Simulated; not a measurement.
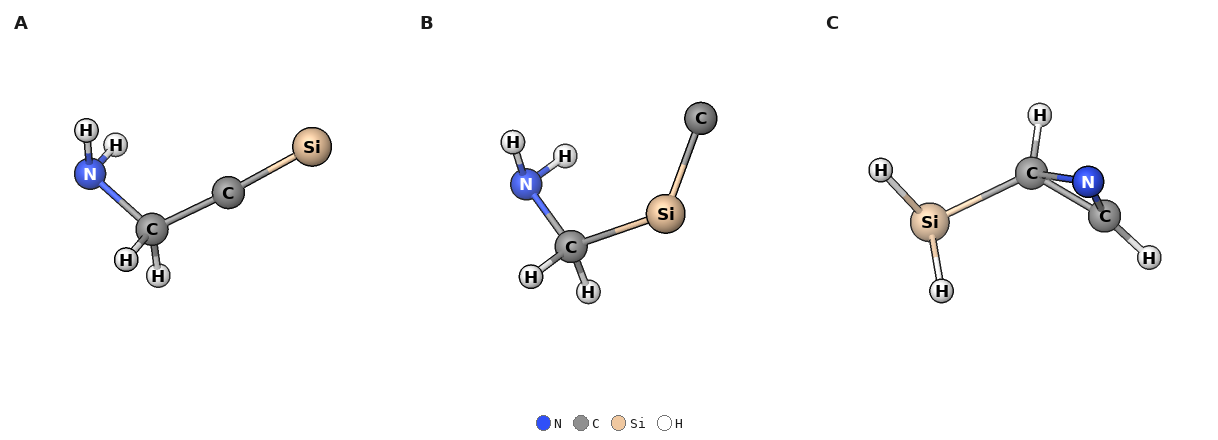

3 stationary structures of one formula. The species has charge −1 and is a spin singlet. Geometries: PBE0-D4/def2-TZVPD. Electronic energies: B3LYP-D4/def2-TZVPPD, without zero-point energy. No frequency run is at hand to confirm each as a minimum. Each is one conformer, not always the lowest.

**Which structure is the most stable?**

A is lowest (Cs); C lies 85.4 kJ/mol above it (C1), B lies 262.7 kJ/mol above it (Cs).

Time and hardware: 3 timed runs behind this (B3LYP-D4/def2-TZVPPD) took 3 to 3.7 s of wall time each, on 2 threads of AMD EPYC 7B13 or Arm Neoverse V2. Shared hosts; development build.
